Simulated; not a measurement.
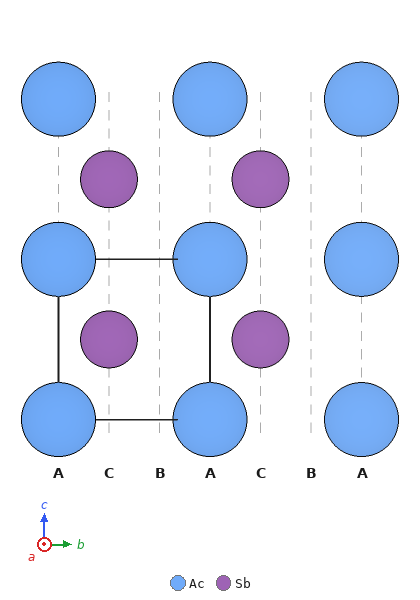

The picture looks along a close-packed row of the hexagonal mesh; c points upwards. The dashed lines mark the three columns A (0, 0), B (1/3, 2/3) and C (2/3, 1/3). The sequence starts with the first layer at or above the cell's origin.

AcSb (space group P-6m2, No. 187): the geometry relaxed at fixed volume with DFT PBE, scalar-relativistic, plane waves, PAW; the starting structure was generated, so it need not be a known form of this composition.

> List the layers of one repeat.

Ac(A) – Sb(C) (two layers in 4.25 Å).

Heights of the layers:

| layer | atoms (column) | height (Å) | to next (Å) |
| --- | --- | --- | --- |
| 1 | Ac(A) | 0.00 | 2.13 |
| 2 | Sb(C) | 2.13 | 2.13 |

The PBE fixed-volume relaxation behind this (2 atoms in its input) took 28 s of wall time on 2 threads of Arm Neoverse V1. The host was shared, and the program was a development build.
